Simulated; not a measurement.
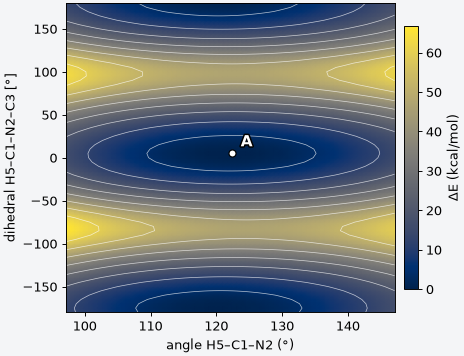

C2H3NS, SMILES C=NC=S. Coordinates scanned: (1) angle H5–C1–N2; (2) dihedral H5–C1–N2–C3. Nothing is relaxed (all other coordinates rigid). The scan uses a 15 × 15 grid. Energies are in kcal/mol, from the relaxed molecule at the same level. The dihedral twists a double bond; near 90° a spin-restricted reference is unreliable. Theory: RKS PBE0-D4/def2-TZVP.

Drawn: a smooth colour map with a few white contour lines, the point A. Between grid points the surface is interpolated.

**What is the easiest way out of the well at A, and how high is the barrier?**

The easiest path leads from the well at about angle H5–C1–N2 = 122°, dihedral H5–C1–N2–C3 = 5° to a well of about the same depth at about angle H5–C1–N2 = 120°, dihedral H5–C1–N2–C3 = −175°. Its highest point lies about 47 kcal/mol above the bottom of the first well on the interpolated surface, at about angle H5–C1–N2 = 122°, dihedral H5–C1–N2–C3 = 100°. The start is the relaxed structure and all else is held, so a fully relaxed path at this level can only be lower.

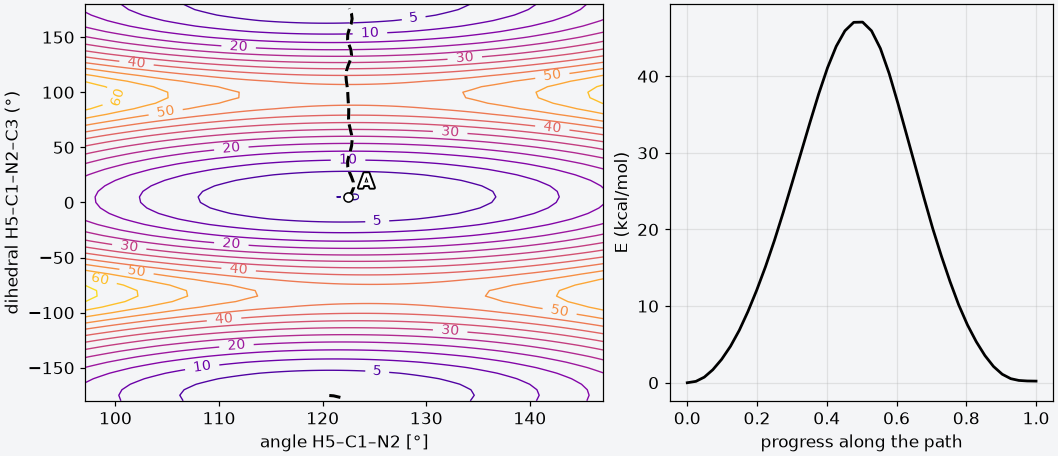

The picture shows contour lines labelled in kcal/mol, a line along the lowest path, the energy along the path at the right. Between grid points the surface is interpolated.

Run time: the run behind this (7 atoms in its input) took 34 min on one thread of Arm Neoverse N1. The command was `dft run input.yaml --threads 1 --pin off --max-ram 2560MiB --backend cpu --events-out ev --progress --plain --runs-dir out`. The host was shared with other jobs. The program was a development build.
